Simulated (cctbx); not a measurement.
# What bonding does to the structure factors of CrO₂

CrO₂, tetragonal, space group P4₂/mnm (No. 136), with a = 4.476 Å and c = 2.944 Å. Static structure factors of the conventional cell, from a density by PBE in GPAW (a 550 eV cutoff and 4 × 4 × 6 k-points), are set against those of free spherical atoms at the same places. The geometry is the one relaxed with PBE. The run is spin-polarised and started ferromagnetic. The right panel gives the relative changes of the structure factors for X-rays and for electrons, without the weakest reflections.

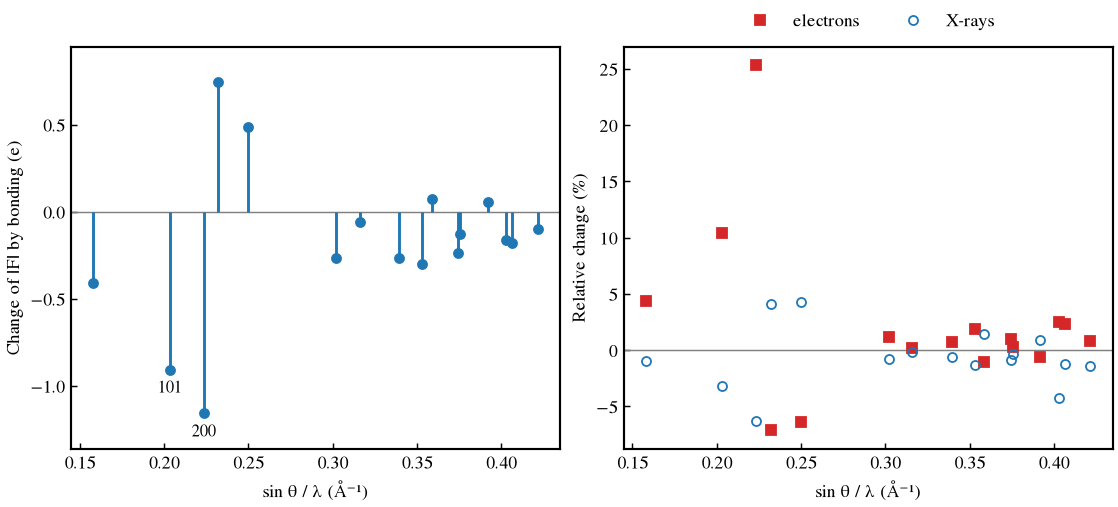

Among the reflections shown the largest change is on 200: |F| goes from 18.50 to 17.35 e, a change of −6.3 %. Past 0.30 Å⁻¹ no reflection shown changes by more than 0.30 e. The outer electrons, which bonding moves, are spread out in space, so they scatter to low angles; the compact cores rule the rest. Electrons feel the nuclei and the electrons together, and at low angles the two nearly cancel, so the same change of density weighs more: for electrons the structure factor of 200 changes by 25.3 %, for X-rays by −6.3 %.

Unless a measurement is named, the values are calculated.

Wall times in the study that this comes from, which may hold more runs than are used here (CrO2), on shared hosts:

| program | run | level | atoms | k-mesh | cutoff | hardware | wall time |
| --- | --- | --- | --- | --- | --- | --- | --- |
| GPAW | SCF and density | PBE, spin-polarised | 6 | 6×4×4 | 550 eV | 4 MPI ranks of Arm Neoverse V2 | 20 s |
| cctbx | structure factors | – | – | – | – | 1 thread of Arm Neoverse V2 | 0.25 s |

Each time is that of one step. Some steps read the files of earlier runs, which need not all be listed here.
